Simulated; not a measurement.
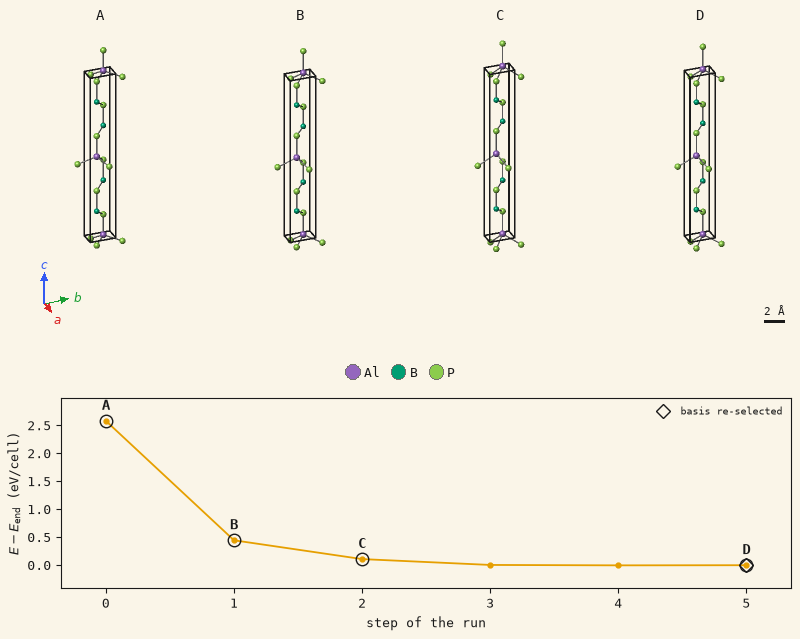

Frames of a relaxation of a crystal of AlB₂P₃ (a generated structure, set up in P6_3mc) (coarse preliminary run), marked on the history of the run. Style: ball-and-stick. Shown: the cell of the calculation, slightly off an axis.

Method: DFT PBE, scalar-relativistic, plane waves, PAW. (plane-wave cutoff 420 eV; k-point mesh 6 × 6 × 1; occupations gaussian; smearing width 0.1 eV; no spin polarisation; cell and atoms relaxed; force threshold 0.04 eV/Å; at most 70 steps)

> Describe the path.

The largest moves relative to the cell, 0.31 Å, are those of P atoms. Largest moves by element: P 0.31 Å, B 0.16 Å, Al 0.04 Å. The volume changes by −4.1 %, with a = b 3.484 → 3.402 Å (−2.4 %), c 17.342 → 17.445 Å (+0.6 %). Near-neighbour distances that change, for instance: Al–P 2.163 → 2.391 Å, B–P 2.163 → 1.982 Å, B–P 2.163 → 2.004 Å, Al–P 2.139 → 2.243 Å. Among the angles between lasting bonds that change: P–Al–P 109.1° → 98.6°, Al–P–Al 109.1° → 98.6°, P–Al–P 109.9° → 118.9°. The space group stays P6_3mc (No. 186). Over 4 accepted moves (5 points after the start) the energy falls by 2.582 eV per cell of the calculation. Largest force component: 4.3 eV/Å at the start, 0.031 eV/Å at the end. Pressure: 0.81 GPa at the start and −0.24 GPa at the end. The SCF was repeated once at an unchanged geometry on a basis and grid sized afresh for the cell, which shifted the energy by 2.5 meV per cell of the calculation at most. The run took 13 s on 1 thread of AMD EPYC 9R45 96-Core Processor (Zen 5) (shared host), peak memory 0.44 GiB. Energy changes below include the shifts from bases selected anew. From step 0 to 1: P atoms move most (0.20 Å), volume −1.7 %, energy −2.137 eV per cell of the calculation. From step 1 to 2: P atoms move most (0.17 Å), volume −3.1 %, energy −0.336 eV per cell of the calculation. From step 2 to 5: Al atoms move most (0.06 Å), volume +0.7 %, energy −0.109 eV per cell of the calculation.
